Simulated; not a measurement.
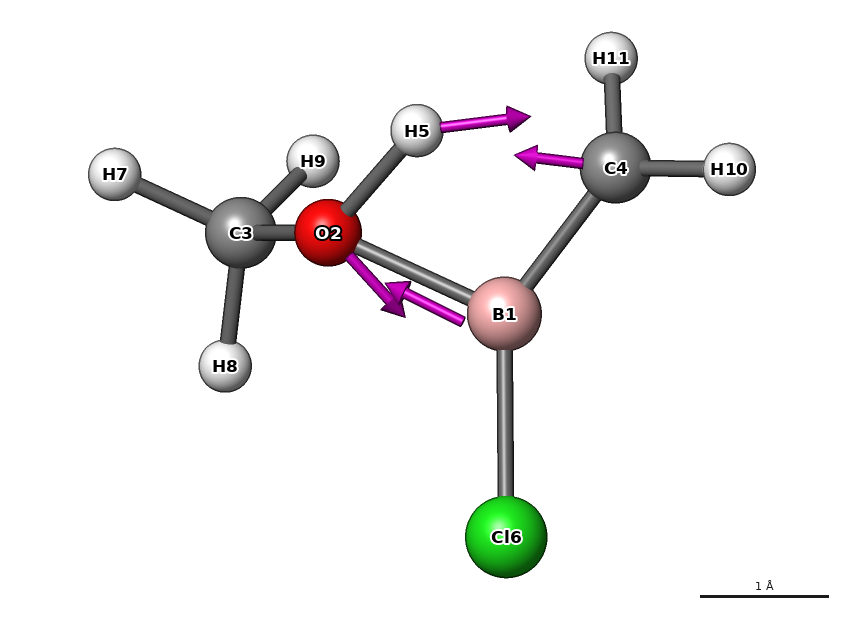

Arrows show the forces on the atoms, 1 Å of arrow for 1 eV/Å; forces under a tenth of the largest aren't drawn. Level of theory: PBE0-D4/def2-SVP.

### Which bond do the forces act along most?

B1–O2, now 1.538 Å: the forces pull its atoms together, so a first step downhill shortens it.

List the force components in the frame of the picture (x right, y up, z towards the viewer), in eV/Å.

```
atom     Fx     Fy     Fz
  B1  −0.62   0.31  −0.10
  O2   0.45  −0.49  −0.03
  C3   0.02   0.00   0.02
  C4  −0.55   0.07   0.02
  H5   0.71   0.09   0.11
 Cl6   0.00   0.03   0.00
  H7   0.00   0.00   0.00
  H8   0.00   0.01   0.00
  H9   0.00   0.00   0.00
 H10  −0.02  −0.01  −0.01
 H11   0.00   0.00   0.00
```

Time and hardware: the PBE0-D4/def2-SVP run behind this (11 atoms in its input) took 5.8 min of wall time on 4 threads of Intel Xeon at 2.5 GHz. The host was shared with other jobs. The program was a development build.
